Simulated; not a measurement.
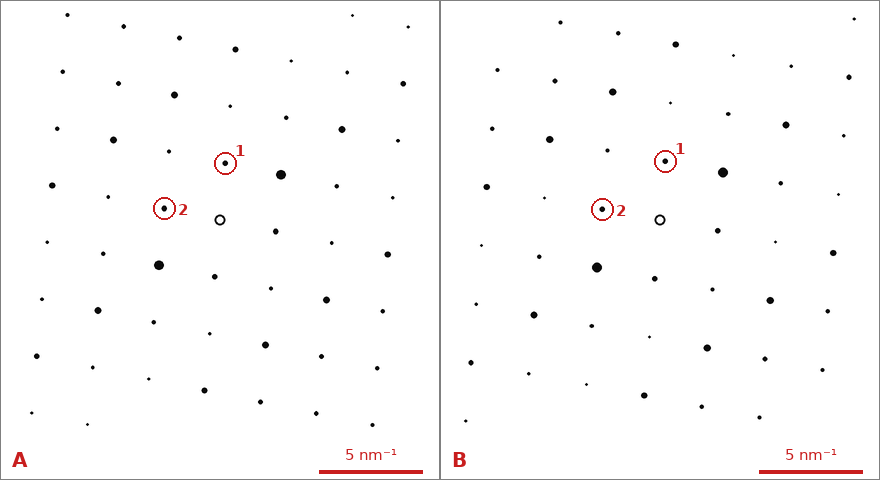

Kinematic electron diffraction patterns (300 kV, B = 0.5 Å², same scale) along [010] of the run's own cell, for the start and the end of one relaxation of GeSb2 with DFT PBE, scalar-relativistic, plane waves, PAW. k mesh 18×18×18. The start is a generated model structure, and the relaxation ends in the nearest stationary point of its symmetry, not necessarily the ground state. Spot 1 is -1 0 0 and spot 2 is -1 0 1 in both.

Start structure:

```
Ge Sb
1.0
    -1.91094    1.91094    5.36332
     1.91094   -1.91094    5.36332
     1.91094    1.91094   -5.36332
Ge Sb
1 2
Direct
  0.00000 0.00000 0.00000
  0.63638 0.63638 0.00000
  0.36362 0.36362 0.00000
```

Which pattern belongs to the start structure, and which to the relaxed one?

Answer. A is the start: its cell gives d(1) = 3.600 Å, d(2) = 3.600 Å and an angle of 83.5°. B is the relaxed structure, with d(1) = 3.497 Å (-2.9 %), d(2) = 3.497 Å (-2.9 %) and 84.4°.

What did the relaxation do to the structure and the energy?

Answer. The volume changed by -3.2 % to 25.27 Å³ an atom; with the mean shift removed, the atoms moved by up to 0.06 Å relative to the cell; the space group stayed I4/mmm (No. 139); the free energy fell by 6.8 meV an atom. Relaxed cell: a = 6.168 Å, b = 6.168 Å, c = 6.168 Å, α = 145.27°, β = 145.27°, γ = 49.93°.

The PBE cell relaxation behind this (3 atoms in its input) took 6 min of wall time on one thread of AMD EPYC 7R43 (Zen 3), with a peak memory of 1 GiB. Command: `dft run input.yaml --threads 1 --pin off --max-ram 2560MiB --backend cpu --events-out ev --progress --plain --runs-dir out`. The host was shared, and the program was a development build.
